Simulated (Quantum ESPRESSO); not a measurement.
# Band extrema and thermoelectric coefficients of Ag3SF (invented, antiperovskite type), part 5 of 7

Aim: where do the bands of Ag3SF (invented, antiperovskite type) have their extrema, how heavy are electrons and holes, and what Seebeck coefficient follows?

Quantum ESPRESSO 7.5; DFT PBEsol, scalar-relativistic, plane waves, GBRV ultrasoft pseudopotentials.

So far, gap on the ground-state mesh (eV): step 3 (relaxing the structure) 1.63. The relaxed cell has a = 4.643 Å (conventional setting).

## 6. Bands along a path

Eigenvalues along a path through the zone show the dispersion between the points of the mesh.

A path through the symmetry points, for the eye.

Input file bands.in:

```
&control
  verbosity = 'high'
   calculation = 'bands'
   prefix = 'x'
   outdir = './tmp'
   pseudo_dir = './pseudo'
/
&system
  nbnd = 46
   ibrav = 0
   nat = 5
   ntyp = 3
   ecutwfc = 45.0
   ecutrho = 270.0
   occupations = 'smearing'
   smearing = 'mv'
   degauss = 0.02
/
&electrons
  diago_full_acc = .true.
  diago_thr_init = 1.0d-9
   conv_thr = 1.0d-12
   mixing_beta = 0.7
   electron_maxstep = 100
/
ATOMIC_SPECIES
 F      18.9984  F.upf
 S      32.0600  S.upf
 Ag    107.8682  Ag.upf
CELL_PARAMETERS angstrom
     4.643419278    0.000000000    0.000000000
     0.000000000    4.643419278    0.000000000
     0.000000000    0.000000000    4.643419278
ATOMIC_POSITIONS crystal
 F      0.000000000   0.000000000   0.000000000
 S      0.500000000   0.500000000   0.500000000
 Ag     0.500000000   0.500000000   0.000000000
 Ag     0.500000000   0.000000000   0.500000000
 Ag     0.000000000   0.500000000   0.500000000
K_POINTS crystal
 50
   0.000000000  0.000000000  0.000000000 1
   0.000000000  0.062500000  0.000000000 1
   0.000000000  0.125000000  0.000000000 1
   0.000000000  0.187500000  0.000000000 1
   0.000000000  0.250000000  0.000000000 1
   0.000000000  0.312500000  0.000000000 1
   0.000000000  0.375000000  0.000000000 1
   0.000000000  0.437500000  0.000000000 1
      [... 42 more points cut here ...]
```

The run is started by

```console
$ OMP_NUM_THREADS=1 mpirun -n 4 pw.x -nk 4 -in bands.in > bands.out
```

Output:

```text
[banner, memory and clock lines left out]
Program PWSCF v.7.5

     Atomic positions and unit cell read from directory:
     ./tmp/x.save/

     Message from routine setup:
     using ibrav=0 with symmetry is DISCOURAGED, use correct ibrav instead

     G-vector sticks info

     bravais-lattice index     =            0
     lattice parameter (alat)  =       8.7748  a.u.
     unit-cell volume          =     675.6321 (a.u.)^3
     number of atoms/cell      =            5
     number of atomic types    =            3
     number of electrons       =        70.00
     number of Kohn-Sham states=           46
     kinetic-energy cutoff     =      45.0000  Ry
     charge density cutoff     =     270.0000  Ry
     Exchange-correlation= SLA  PW   PSX  PSC
                           (   1   4  10   8   0   0   0)

     celldm(1)=   8.774791  celldm(2)=   0.000000  celldm(3)=   0.000000
     celldm(4)=   0.000000  celldm(5)=   0.000000  celldm(6)=   0.000000

     crystal axes: (cart. coord. in units of alat)
               a(1) = (   1.000000   0.000000   0.000000 )
               a(2) = (   0.000000   1.000000   0.000000 )
               a(3) = (   0.000000   0.000000   1.000000 )

     reciprocal axes: (cart. coord. in units 2 pi/alat)
               b(1) = (  1.000000  0.000000  0.000000 )
               b(2) = (  0.000000  1.000000  0.000000 )
               b(3) = (  0.000000  0.000000  1.000000 )

     PseudoPot. # 1 for F  read from file:
     ./pseudo/F.upf
     Pseudo is Ultrasoft, Zval =  7.0
     Using radial grid of  799 points,  4 beta functions with:
                l(1) =   0
                l(2) =   0
                l(3) =   1
                l(4) =   1
     Q(r) pseudized with  8 coefficients,  rinner =    0.950   0.950   0.950

     PseudoPot. # 2 for S  read from file:
     ./pseudo/S.upf
     Pseudo is Ultrasoft + core correction, Zval =  6.0
     Using radial grid of  907 points,  6 beta functions with:
                l(1) =   0
                l(2) =   0
                l(3) =   1
                l(4) =   1
                l(5) =   2
                l(6) =   2
     Q(r) pseudized with  8 coefficients,  rinner =    1.300   1.300   1.300
                                                       1.300   1.300

     PseudoPot. # 3 for Ag read from file:
     ./pseudo/Ag.upf
     Pseudo is Ultrasoft + core correction, Zval = 19.0
     Using radial grid of  887 points,  6 beta functions with:
                l(1) =   0
                l(2) =   0
                l(3) =   1
                l(4) =   1
                l(5) =   2
                l(6) =   2
     Q(r) pseudized with  6 coefficients,  rinner =    1.300   1.300   1.300
                                                       1.300   1.300

     atomic species   valence    mass     pseudopotential
     F                 7.00    18.99840     F ( 1.00)
     S                 6.00    32.06000     S ( 1.00)
     Ag               19.00   107.86820     Ag( 1.00)

     48 Sym. Ops., with inversion, found

   Cartesian axes

     site n.     atom                  positions (alat units)
         1        F      tau(   1) = (   0.0000000   0.0000000   0.0000000  )
         2        S      tau(   2) = (   0.5000000   0.5000000   0.5000000  )
         3        Ag     tau(   3) = (   0.5000000   0.5000000   0.0000000  )
         4        Ag     tau(   4) = (   0.5000000   0.0000000   0.5000000  )
         5        Ag     tau(   5) = (   0.0000000   0.5000000   0.5000000  )

   Crystallographic axes

     site n.     atom                  positions (cryst. coord.)
         1        F      tau(   1) = (  0.0000000  0.0000000  0.0000000  )
         2        S      tau(   2) = (  0.5000000  0.5000000  0.5000000  )
         3        Ag     tau(   3) = (  0.5000000  0.5000000  0.0000000  )
         4        Ag     tau(   4) = (  0.5000000  0.0000000  0.5000000  )
         5        Ag     tau(   5) = (  0.0000000  0.5000000  0.5000000  )

     number of k points=    50  Marzari-Vanderbilt smearing, width (Ry)=  0.0200
                       cart. coord. in units 2pi/alat
        k(    1) = (   0.0000000   0.0000000   0.0000000), wk =   0.0400000
        k(    2) = (   0.0000000   0.0625000   0.0000000), wk =   0.0400000
        k(    3) = (   0.0000000   0.1250000   0.0000000), wk =   0.0400000
        k(    4) = (   0.0000000   0.1875000   0.0000000), wk =   0.0400000
        k(    5) = (   0.0000000   0.2500000   0.0000000), wk =   0.0400000
        k(    6) = (   0.0000000   0.3125000   0.0000000), wk =   0.0400000
        [...]

                       cryst. coord.
        k(    1) = (   0.0000000   0.0000000   0.0000000), wk =   0.0400000
        k(    2) = (   0.0000000   0.0625000   0.0000000), wk =   0.0400000
        k(    3) = (   0.0000000   0.1250000   0.0000000), wk =   0.0400000
        k(    4) = (   0.0000000   0.1875000   0.0000000), wk =   0.0400000
        k(    5) = (   0.0000000   0.2500000   0.0000000), wk =   0.0400000
        k(    6) = (   0.0000000   0.3125000   0.0000000), wk =   0.0400000
        [...]

     Dense  grid:    50685 G-vectors     FFT dimensions: (  45,  45,  45)

     Smooth grid:    27609 G-vectors     FFT dimensions: (  40,  40,  40)

     Dynamical RAM for                 wfc:       2.42 MB

     Dynamical RAM for     wfc (w. buffer):       2.42 MB

     Dynamical RAM for           str. fact:       2.32 MB

     Dynamical RAM for           local pot:       0.00 MB

     Dynamical RAM for          nlocal pot:       4.20 MB

     Dynamical RAM for                qrad:       3.96 MB

     Dynamical RAM for          rho,v,vnew:       4.41 MB

     Dynamical RAM for           G-vectors:       3.11 MB

     Dynamical RAM for          h,s,v(r/c):       0.39 MB

     Dynamical RAM for          <psi|beta>:       0.06 MB

     Dynamical RAM for                 psi:       4.83 MB

     Dynamical RAM for                hpsi:       4.83 MB

     Dynamical RAM for                spsi:       4.83 MB

     Dynamical RAM for      wfcinit/wfcrot:       4.88 MB

     Dynamical RAM for           addusdens:      37.12 MB

     The potential is recalculated from file :
     ./tmp/x.save/charge-density

     Starting wfcs are   47 randomized atomic wfcs

     Band Structure Calculation
     Davidson diagonalization with overlap

     Computing kpt #:     1  of    13 on this pool

     Computing kpt #:     2  of    13 on this pool

     Computing kpt #:     3  of    13 on this pool

     Computing kpt #:     4  of    13 on this pool

     Computing kpt #:     5  of    13 on this pool

     Computing kpt #:     6  of    13 on this pool

     Computing kpt #:     7  of    13 on this pool

     Computing kpt #:     8  of    13 on this pool

     Computing kpt #:     9  of    13 on this pool

     Computing kpt #:    10  of    13 on this pool

     Computing kpt #:    11  of    13 on this pool

     Computing kpt #:    12  of    13 on this pool

     Computing kpt #:    13  of    13 on this pool

     ethr =  1.00E-09,  avg # of iterations = 31.0

     End of band structure calculation

          k = 0.0000 0.0000 0.0000 (  3407 PWs)   bands (ev):

   -82.5468 -82.5443 -82.5443 -46.2637 -46.2637 -46.2637 -45.9789 -45.9789
   -45.9789 -45.9766 -45.9766 -45.9766 -10.9273  -6.2963   3.8470   3.8470
     3.8470   4.3383   4.3383   4.3383   4.5146   4.5146   4.7661   4.7661
     5.0517   5.4166   5.4166   5.4166   5.6761   5.6761   5.6761   5.8580
     7.3088   7.3088   7.3088   9.7714  11.8813  11.8813  15.9186  15.9186
    15.9186  18.1026  18.1026  18.1026  19.5420  19.5420

          k = 0.0000 0.0625 0.0000 (  3419 PWs)   bands (ev):

   -82.5468 -82.5443 -82.5443 -46.2637 -46.2637 -46.2637 -45.9790 -45.9790
   -45.9790 -45.9766 -45.9766 -45.9766 -10.9271  -6.2842   3.8079   3.8079
     3.8491   3.9100   4.3583   4.3583   4.5152   4.7667   4.7763   4.8656
     5.0816   5.4140   5.4155   5.4155   5.6761   5.7064   5.7064   5.8504
     7.3096   7.3149   7.3149   9.8387  11.8906  11.8982  15.9043  15.9043
    15.9181  17.9118  17.9118  17.9198  19.5448  19.7749

          k = 0.0000 0.1250 0.0000 (  3451 PWs)   bands (ev):

   -82.5467 -82.5444 -82.5443 -46.2639 -46.2637 -46.2637 -45.9793 -45.9790
   -45.9790 -45.9768 -45.9768 -45.9768 -10.9266  -6.2495   3.3853   3.7139
     3.7139   3.8551   4.3990   4.3990   4.5167   4.7655   4.8061   5.0191
     5.3205   5.4068   5.4101   5.4101   5.6761   5.7940   5.7940   5.8277
     7.3118   7.3322   7.3322  10.0171  11.9180  11.9642  15.8577  15.8577
    15.9253  17.4915  17.5389  17.5389  19.5528  20.2790

          k = 0.0000 0.1875 0.0000 (  3451 PWs)   bands (ev):

   -82.5466 -82.5445 -82.5443 -46.2639 -46.2637 -46.2637 -45.9794 -45.9789
   -45.9789 -45.9769 -45.9769 -45.9768 -10.9258  -6.1962   2.8740   3.6010
     3.6010   3.8643   4.4363   4.4363   4.5188   4.7566   4.8537   5.0621
     5.3959   5.3993   5.3993   5.5988   5.6762   5.7910   5.9265   5.9265
     7.3144   7.3573   7.3573  10.2372  11.9620  12.1207  15.7691  15.7691
    15.9645  16.9875  17.1749  17.1749  19.5654  20.8745

     [... levels at further points cut ...]
          k = 0.5000 0.5000 0.0000 (  3468 PWs)   bands (ev):

   -82.5451 -82.5451 -82.5451 -46.2760 -46.2634 -46.2517 -45.9877 -45.9783
   -45.9783 -45.9783 -45.9783 -45.9689 -10.9196  -5.5651   1.2052   1.2052
     2.7434   4.6195   4.6195   4.7329   4.7329   4.9268   5.1211   5.1216
     5.1650   5.1650   5.2702   5.3113   5.5886   6.6087   6.6087   7.2747
     7.5786   8.1450   8.1450  10.5768  10.7452  14.5998  14.5998  14.9010
    14.9010  17.3552  17.6927  18.5022  18.5022  19.9357

     XML data file, pseudopotentials, collected wavefunctions
```

The job ended after 13 s (4 MPI ranks of AMD EPYC 9R14 (Zen 4), shared host; peak memory 0.1 GiB; 51 s of CPU time).

The electronic bands at the labelled points (eV, zero at the Fermi or highest occupied level of the dense run; v1 is the highest filled band, c1 the lowest empty one):

```
    point     v4     v3     v2     v1    c1    c2    c3    c4
        Γ  -3.39  -1.94  -1.94  -1.94  0.52  2.63  2.63  6.67
        X  -2.77  -1.94  -1.80  -1.80  1.29  2.95  4.21  5.88
        M  -1.98  -1.67  -1.11  -1.11  1.32  1.49  5.35  5.35
        Γ  -3.39  -1.94  -1.94  -1.94  0.52  2.63  2.63  6.67
        R  -2.35  -1.14  -1.14  -1.14  2.22  2.22  2.22  6.71
        X  -2.77  -1.94  -1.80  -1.80  1.29  2.95  4.21  5.88
jump to R  -2.35  -1.14  -1.14  -1.14  2.22  2.22  2.22  6.71
        M  -1.98  -1.67  -1.11  -1.11  1.32  1.49  5.35  5.35
```

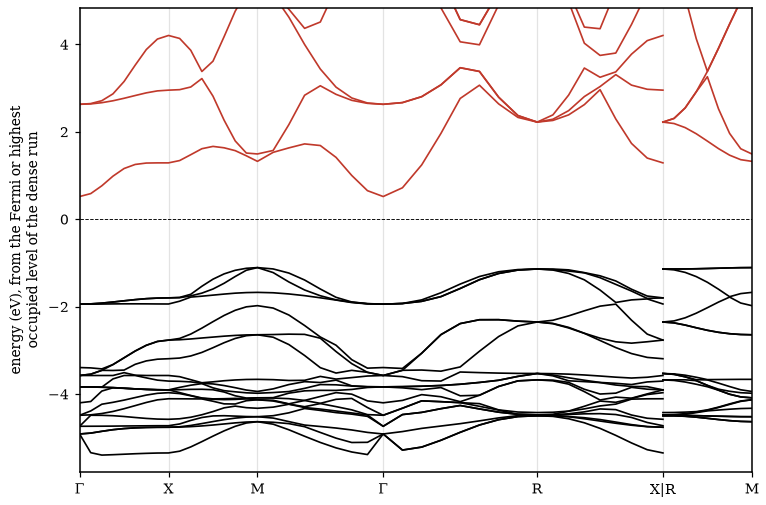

Electronic bands along the path; lines of filled and empty bands in two colours.

On this path the gap is indirect, 1.63 eV, with the valence top at M and the conduction bottom at Γ. The least direct gap is 2.43 eV.

[end of part 5 of 7]

[Launcher and loader lines and one remark on files are left out of these logs.]

[Logs are printed without paths, hosts, clocks, repeated set-up lines and the standing remarks that a program may print on its own settings, such as how far it seeks lower states.]

[Hosts, paths, dates, database ids (printed as entryN), source tags and the programs' standing remarks are cut or masked in the printed files.]
